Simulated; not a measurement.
# States layer by layer in F-SiSi-F chair monolayer

The density of states of F-SiSi-F chair monolayer, projected onto the atoms of each layer (PBE-D3(BJ), 18 × 18 k-points in the plane). Symbols along the top name the layers, the dashed line is the valence edge. The brightest or darkest 1 % of values share one colour.

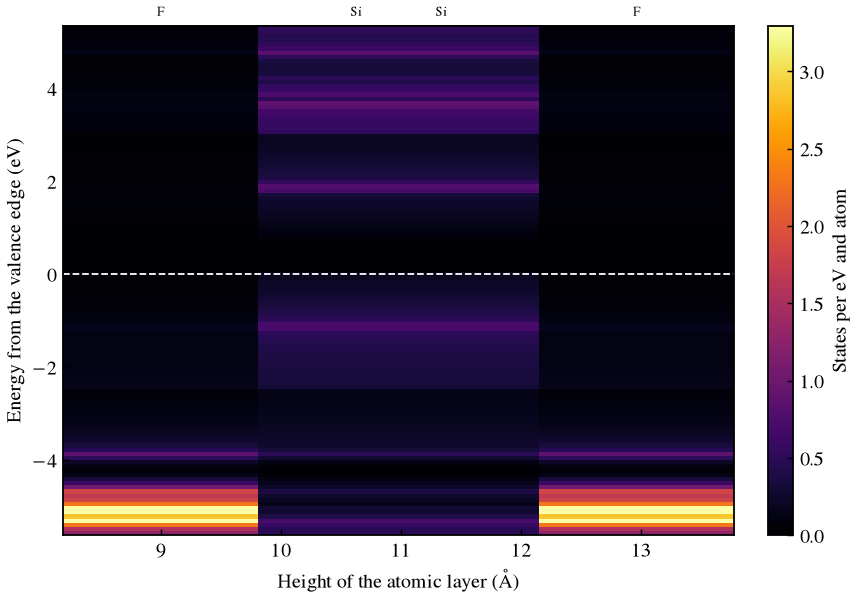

On this mesh of k-points the gap is 0.65 eV, and no layer has states in it. In the top 1 eV of the valence band the Si layers at 10.6 and 11.3 Å have the most states per atom (0.31 per eV), in the lowest 1 eV of the conduction band the Si layers at 10.6 and 11.3 Å (0.15). The sheet is a model: the run doesn't tell whether it can be made.

Unless a measurement is named, the values are calculated.

Cost of the run (SCF, bands and DOS, PBE-D3(BJ), SiF, 4 atoms, k-mesh 18×18×1, cutoff 420 eV): 12 s of wall time on 2 threads of Intel Xeon Platinum 8375C at 2.90GHz (Ice Lake), shared host.
